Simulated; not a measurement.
**CH$_{4}$AlFS: density, localisation and related maps**

```yaml
atoms:
  - { symbol: C, position_ang: [-0.6885, 1.1585, -0.2029] }
  - { symbol: S, position_ang: [-1.1382, -0.4982, 0.4153] }
  - { symbol: Al, position_ang: [0.7854, -1.4646, 0.2620] }
  - { symbol: F, position_ang: [0.9058, -3.0408, 0.7226] }
  - { symbol: H, position_ang: [0.3658, 1.2234, -0.4752] }
  - { symbol: H, position_ang: [-1.2945, 1.3788, -1.0803] }
  - { symbol: H, position_ang: [-0.8984, 1.8899, 0.5759] }
  - { symbol: H, position_ang: [2.0546, -0.7040, -0.2733] }
```

Geometry: PBE0-D4/def2-TZVP.

Computed with RKS PBE0-D4/def2-TZVPP.

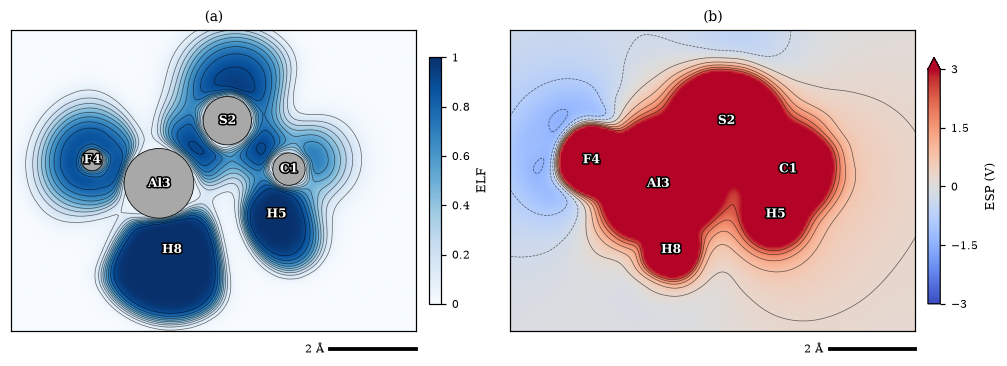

Figure 1. (a) electron localisation function; (b) electrostatic potential on the plane of atoms S2, C1 and H5. Grey discs cover the atomic cores in the ELF map.

### What do the fields say about this system?

- Atoms in the plane: C, S, Al, F and H.
- Al–F (1.65 Å): the ELF peaks at about 0.85 in the valence shell of F, 0.6 Å from its nucleus, and is about 0.25 at the midpoint.
- C–S (1.82 Å): the ELF peaks at about 0.90 between the atoms, as expected for a covalent bond.
- Al–S (2.16 Å): the ELF peaks at about 0.90 in the valence shell of S, 1.0 Å from its nucleus, and is about 0.90 at the midpoint.
- C–H (1.09 Å): the ELF climbs to about 1 towards the hydrogen, as it does in any bond to H: an ordinary covalent bond to hydrogen.
- Al–H (1.57 Å): the ELF climbs to about 1 towards the hydrogen.
- The ELF also peaks beside F4 and S2, away from the bonds: lone-pair regions.
- In this plane, outside the dense part of the molecule, the potential is most negative (−1.4 V) near F4.

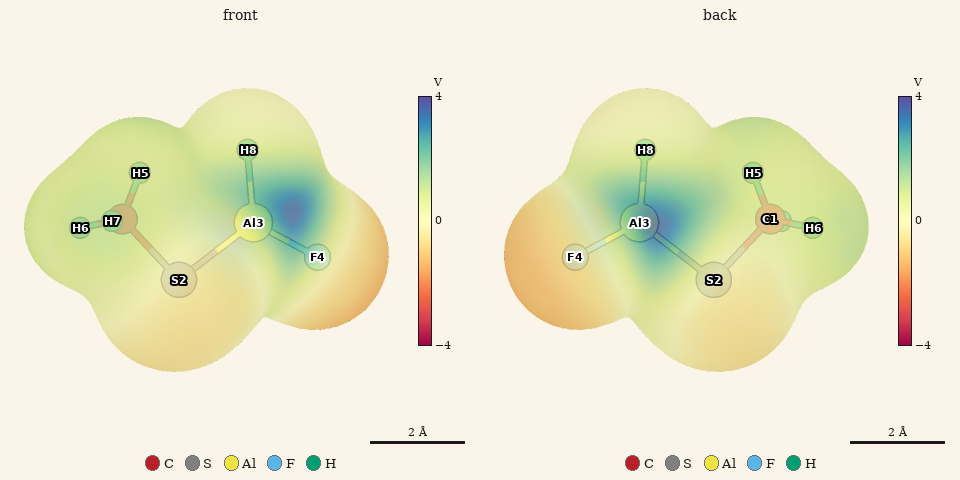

Figure 2. The electrostatic potential painted on the density surface at 0.002 e/bohr³, seen from the front and from behind; red is negative and blue positive.

### Where is the surface potential most negative and most positive?

The most negative region (about −1.3 V) lies over F4, the most positive (about +3.4 V) over Al3.

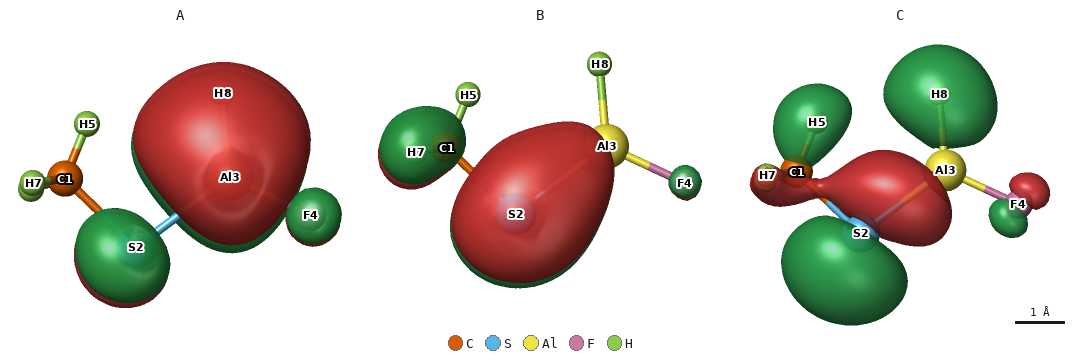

Figure 3. Three frontier orbitals at ±0.08 Å⁻³ᐟ² (green and red are the two phases), in no order.

### Order the three orbitals by energy and name them.

C is the HOMO−1 (−8.40 eV). Its weight (Hirshfeld) is mainly on S2 (about 60 %), Al3 (about 15 %) and H8 (about 10 %). B is the HOMO (−7.41 eV). Its weight (Hirshfeld) is mainly on S2 (about 75 %) and C1 (about 5 %); largely a lone pair of S2. A is the LUMO (−0.86 eV). By Hirshfeld shares it lies mainly on Al3 (about 70 %), S2 (about 15 %) and H8 (about 5 %).

### What is the HOMO–LUMO gap?

6.55 eV between the orbital energies.

The PBE0-D4/def2-TZVPP single point behind this (8 atoms in its input) took 2.5 s of wall time on 2 threads (processor not recorded). Launch command: `dft run in.yaml --threads 2 --pin off --events-out ev --progress --plain --max-ram 31744MiB --backend cpu`. The program was a development build.
